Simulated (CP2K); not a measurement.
# GFN1-xTB run of SnSiH6 (SMILES [SiH3][SnH3])

What is the vertical ionisation energy of SnSiH6 at GFN1-xTB? 

The results are computed with CP2K 2026.2.

5 further runs of the same task are left out: 2 that didn't finish, 3 set aside as unsound or not needed. Runs told in other sessions of the task aren't counted.

## Step 1: The system as given

SnSiH6 has 8 atoms, charge 0, and is taken as a singlet. As SMILES, `[SiH3][SnH3]`. The shape is that of a PBE0-D4/def2-TZVP optimisation.

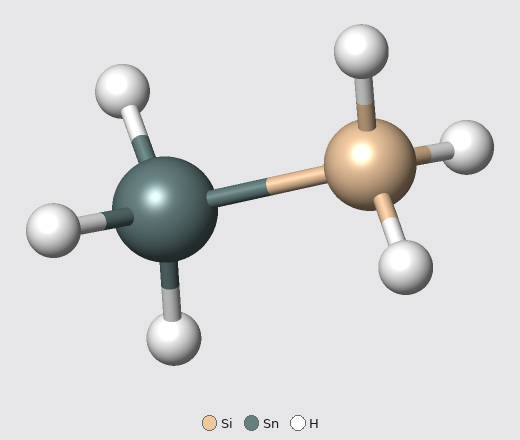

Viewed from a chosen angle; silicon light orange, tin teal, hydrogen white.

## Step 2: The energy at GFN1-xTB

molecule.xyz

```xyz
8

Si    -0.621900     0.121300    -1.152100
Sn     0.611700    -0.129400     1.077500
H     -2.070400     0.355200    -0.912500
H     -0.465000    -1.112000    -1.967300
H     -0.071600     1.272400    -1.915300
H      0.450400     1.285900     2.019300
H      2.276200    -0.410700     0.820500
H     -0.017200    -1.439600     1.974000
```

run.inp

```
&FORCE_EVAL
   METHOD QUICKSTEP
   &DFT
      &QS
         METHOD XTB
         EPS_DEFAULT 1.0E-10
         &XTB
            GFN_TYPE 1
            CHECK_ATOMIC_CHARGES F
         &END XTB
      &END QS
      &POISSON
         PERIODIC NONE
         POISSON_SOLVER ANALYTIC
      &END POISSON
      &SCF
         SCF_GUESS ATOMIC
         EPS_SCF 1.0E-07
         MAX_SCF 150
         ADDED_MOS 2
         &DIAGONALIZATION
            ALGORITHM STANDARD
         &END DIAGONALIZATION
         &MIXING
            METHOD BROYDEN_MIXING
            ALPHA 0.3
            NBUFFER 8
         &END MIXING
         &SMEAR ON
            METHOD FERMI_DIRAC
            ELECTRONIC_TEMPERATURE [K] 300
         &END SMEAR
      &END SCF
      &PRINT
         &MOMENTS
            PERIODIC F
            REFERENCE COM
            MAX_MOMENT 1
         &END MOMENTS
         &MO ON
            ENERGIES T
            OCCUPATION_NUMBERS T
            NDIGITS 6
            &EACH
               QS_SCF 0
            &END EACH
            ADD_LAST NUMERIC
         &END MO
         &HIRSHFELD OFF
         &END HIRSHFELD
      &END PRINT
   &END DFT
   &SUBSYS
      &CELL
         ABC 16.3 14.7 16
         PERIODIC NONE
      &END CELL
      &TOPOLOGY
         COORD_FILE_NAME molecule.xyz
         COORD_FILE_FORMAT XYZ
         &CENTER_COORDINATES
         &END CENTER_COORDINATES
      &END TOPOLOGY
   &END SUBSYS
&END FORCE_EVAL
&GLOBAL
   PROJECT run
   RUN_TYPE ENERGY
   PRINT_LEVEL MEDIUM
&END GLOBAL
```

Launch:

```
$ OMP_NUM_THREADS=1 cp2k.psmp run.inp > run.out
```

Output:

```text
CP2K| version string:                                       CP2K version 2026.2
[...]
 GLOBAL| Method name                                                        CP2K
[...]
 GLOBAL| Run type                                                         ENERGY
[...]
                             - Atoms:                                          8
[...]
                             - Spherical basis functions:                     30
[...]
 Number of electrons:                                                         14
[...]
     1 NoMix/Diag. 0.30E+00    0.0     0.43068704        -7.5517762314 -7.55E+00
[...]
    29 Broy./Diag. 0.30E+00    0.0     0.00000009        -7.5676939185  4.14E-10
  *** SCF run converged in    29 steps ***
[...]
  Fermi energy:                                                -0.26598933379886
[...]
 TB_DIPOLE| Moment [Debye]         -0.14806118       0.02909186      -0.26852981
 TB_DIPOLE| Derivative [a.u.]       0.00000000       0.00000000       0.00000000
[...]
 ENERGY| Total FORCE_EVAL ( QS ) energy [hartree]             -7.567693918503333
[...]
```

Wall time 0.28 s (1 thread of Arm Neoverse V2, shared host).

## Step 3: The doublet cation

molecule.xyz is that of step 2.

calc.inp

```
&GLOBAL
  PROJECT calc
  RUN_TYPE ENERGY
  PRINT_LEVEL MEDIUM
&END GLOBAL
&FORCE_EVAL
  METHOD QS
  &DFT
    CHARGE 1
    MULTIPLICITY 2
    SPIN_POLARIZED T
    &QS
      METHOD XTB
      EPS_DEFAULT 1.0E-10
      &XTB
        GFN_TYPE 1
        CHECK_ATOMIC_CHARGES F
      &END XTB
    &END QS
    &POISSON
      PERIODIC NONE
      POISSON_SOLVER ANALYTIC
    &END POISSON
    &SCF
      SCF_GUESS ATOMIC
      EPS_SCF 1.0E-07
      MAX_SCF 150
      ADDED_MOS 2
      &DIAGONALIZATION
        ALGORITHM STANDARD
      &END DIAGONALIZATION
      &MIXING
        METHOD BROYDEN_MIXING
        ALPHA 0.3
        NBUFFER 8
      &END MIXING
      &SMEAR ON
        METHOD FERMI_DIRAC
        ELECTRONIC_TEMPERATURE [K] 300
        FIXED_MAGNETIC_MOMENT 1.0
      &END SMEAR
    &END SCF
    &PRINT
      &MOMENTS
        PERIODIC F
        REFERENCE COM
        MAX_MOMENT 1
      &END MOMENTS
      &MO ON
        ENERGIES T
        OCCUPATION_NUMBERS T
        NDIGITS 6
        &EACH
          QS_SCF 0
        &END EACH
        ADD_LAST NUMERIC
      &END MO
      &HIRSHFELD OFF
      &END HIRSHFELD
    &END PRINT
  &END DFT
  &SUBSYS
    &CELL
      ABC 16.3 14.7 16
      PERIODIC NONE
    &END CELL
    &TOPOLOGY
      COORD_FILE_NAME molecule.xyz
      COORD_FILE_FORMAT XYZ
      &CENTER_COORDINATES
      &END CENTER_COORDINATES
    &END TOPOLOGY
  &END SUBSYS
&END FORCE_EVAL
```

Launch:

```
$ OMP_NUM_THREADS=1 cp2k.psmp -i calc.inp -o calc.out
```

Output:

```text
CP2K| version string:                                       CP2K version 2026.2
[...]
 GLOBAL| Method name                                                        CP2K
[...]
 GLOBAL| Run type                                                         ENERGY
[...]
                             - Atoms:                                          8
[...]
                             - Spherical basis functions:                     30
[...]
 Number of electrons:                                                          7
[...]
     1 NoMix/Diag. 0.30E+00    0.0     0.36311457        -7.0081096592 -7.01E+00
[...]
    36 Broy./Diag. 0.30E+00    0.0     0.00000006        -7.0493997651  9.66E-08
  *** SCF run converged in    36 steps ***
[...]
  Fermi energy:                                                -0.55570952578410
[...]
 TB_DIPOLE| Moment [Debye]         -1.58338105       0.32187371      -2.86185606
 TB_DIPOLE| Derivative [a.u.]       0.00000000       0.00000000       0.00000000
[...]
 ENERGY| Total FORCE_EVAL ( QS ) energy [hartree]             -7.049399765115156
[...]
```

It took 0.3 s on 1 thread of Arm Neoverse V2, shared host.

## Step 4: Summary of results

At GFN1-xTB:

| quantity | value |
| --- | --- |
| singlet SnSiH6: total energy | -7.56769 Eh |
| singlet SnSiH6: dipole moment (from atomic charges alone) | 0.31 D |
| singlet SnSiH6: HOMO energy | -11.46 eV |
| singlet SnSiH6: LUMO energy | -6.31 eV |
| singlet SnSiH6: HOMO–LUMO gap | 5.15 eV |
| singlet SnSiH6: dispersion energy | -5.47 kJ/mol |
| doublet cation: total energy | -7.04940 Eh |
| doublet cation: HOMO energy (highest over α and β) | -16.77 eV |
| doublet cation: LUMO energy (lowest over α and β) | -16.77 eV |
| doublet cation: dispersion energy | -5.47 kJ/mol |
| vertical ionisation energy (to the doublet cation) | 14.104 eV |

What this shows: Removing an electron at fixed nuclei costs 14.10 eV (325 kcal/mol). xTB total energies overstate such differences by several eV unless an empirical shift is taken off; none is applied here. The dipole (singlet SnSiH6) comes from point charges on the atoms alone, without atomic dipoles, so it is partial. HOMO and LUMO (doublet cation) coincide because both belong to a partly filled level; that is no closing of a gap.
